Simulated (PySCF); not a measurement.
Frequency calculation of WBr$_{2}$

WBr$_{2}$, multiplicity 5, computed with UKS-based PBE0, W def2-TZVP with ECP60, Br def2-TZVP; non-relativistic Hamiltonian with a scalar-relativistic core potential; density fitting (PySCF 2.14.0).

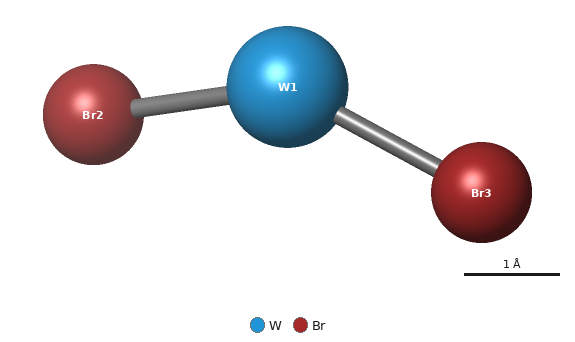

Figure 1. The structure as given in the input (ball-and-stick view, seen at a tilt; atoms are numbered from 1 in the order of the input). Sticks mark near contacts. Bond lengths as drawn: Br–W 2.41 Å.

Results in brief:

- outcome: converged
- total energy: −5214.831689 hartree
- ⟨S²⟩: 6.026
- zero-point energy: 0.001287 hartree
- dipole moment: 1.42 D
- wavenumbers, lowest and highest: 39 and 282 cm⁻¹
- hardware: 4 threads of Arm Neoverse V1, 24 GiB of memory available, shared host
- wall time: 83 s (CPU time 4.5 min)
- peak memory: 1.1 GiB

The input:
```python
from pyscf import gto, scf, dft
mol = gto.M(atom='''
W      0.000000     0.000000    -0.347200
Br     2.290603     0.000000     0.416496
Br    -2.290603     0.000000     0.416496''',
    basis={'W': 'def2-TZVP', 'Br': 'def2-TZVP'},
    ecp={'W': 'def2-TZVP'},
    charge=0, spin=4)
mf = dft.UKS(mol, xc='PBE0')
mf.grids.atom_grid = (75, 302)
aux = {'W': 'def2-universal-JKFIT', 'Br': 'def2-universal-JKFIT'}
mf = mf.density_fit(auxbasis=aux)
mf.conv_tol = 1e-09
mf.diis_space = 10
mf.max_cycle = 60
mf.verbose = 4
mf.kernel()
```

The script is an equivalent of the set-up of the self-consistent field. The run itself was carried out by a driver, which started from the orbitals of the step before it where there was one and computed the further properties.

Command:
```bash
OMP_NUM_THREADS=4 python axn.py task.json out
```

Log:
```
init E= -5214.8316892847
  alpha nocc = 44  HOMO = -0.226237307796284  LUMO = -0.058685661162935
  beta  nocc = 40  HOMO = -0.323889919236553  LUMO = -0.103466307745463
  HOMO = -0.226237307796  LUMO = -0.103466307745  gap/eV = 3.34077
cycle= 1 E= -5214.8316892847  delta_E= 4.55e-12  |g|= 5.67e-07  |ddm|= 1.07e-06
  alpha nocc = 44  HOMO = -0.226237446785233  LUMO = -0.058685834055064
  beta  nocc = 40  HOMO = -0.323889921149035  LUMO = -0.103466460630602
  HOMO = -0.226237446785  LUMO = -0.103466460631  gap/eV = 3.34077
Extra cycle  E= -5214.83168928469  delta_E= 7.28e-12  |g|= 7.96e-07  |ddm|= 1.27e-06
converged SCF energy = -5214.83168928469  <S^2> = 6.0255478  2S+1 = 5.0102087
```

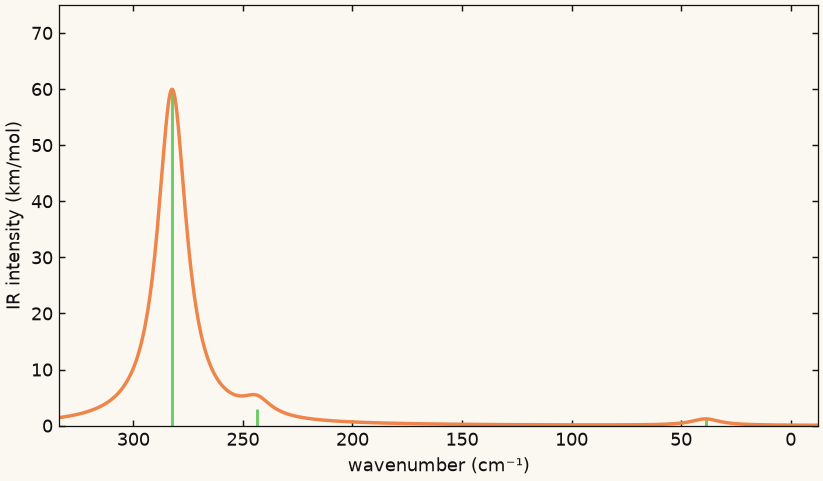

Figure 2. Harmonic infrared spectrum, unscaled: sticks (degenerate modes added up, dark ones marked on the axis) with a Lorentzian envelope of 16 cm⁻¹ full width, scaled to the tallest stick. 3 modes from 39 to 282 cm⁻¹, none imaginary. The strongest line is at 282 cm⁻¹ (60 km/mol). All modes, in cm⁻¹ (km/mol): 39 (1.1), 244 (3.0), 282 (60).

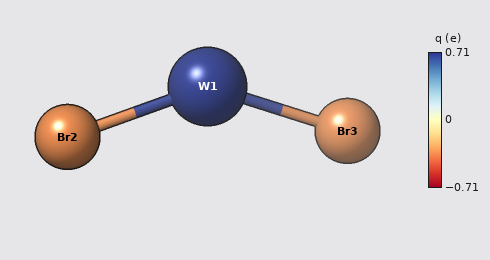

Figure 3. Mulliken charges, as the colour of each atom (ball-and-stick view, seen at a tilt; atoms are numbered from 1 in the order of the input). By element: W +0.67 and Br −0.34 e.
